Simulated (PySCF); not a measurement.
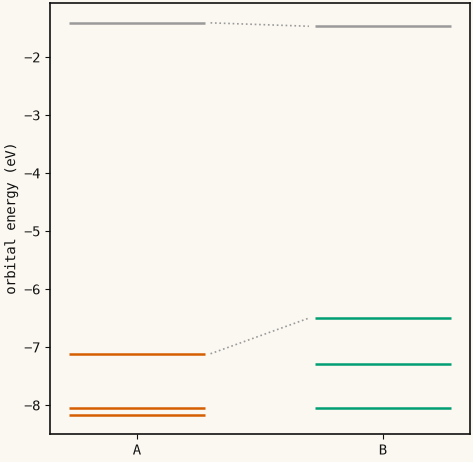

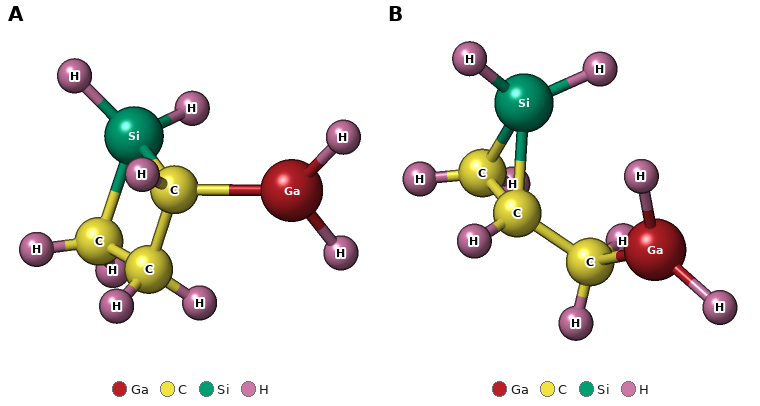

Related molecules: A is C₃H₉GaSi, SMILES [GaH2][C@@H]1CC[SiH2]1, singlet; B is C₃H₉GaSi, SMILES [GaH2][CH2][C@@H]1C[SiH2]1, singlet. Frontier orbital energies, PBE0/def2-SVPD in PySCF 2.14.0, at a GFN2-xTB geometry (no frequency check); drawn are at most three filled levels and, in grey, the LUMO with any level within 0.03 eV of it; dotted lines join the HOMOs and the LUMOs.

### What does the change do to the frontier levels?

From A to B the HOMO rises by 0.61 eV and the LUMO falls by 0.06 eV, so the separation goes from 5.70 to 5.03 eV.

Limits of at least one run: one conformer of a flexible molecule; the tight-binding geometry is rougher than a DFT one and adds to the error.

Timing: of two timed runs behind this (TDDFT PBE0/def2-SVPD; inputs of 14 atoms), the shorter took 31 s of wall time and the longer 36 s, on one thread of Arm Neoverse V2. The hosts were shared, so the times are rough.
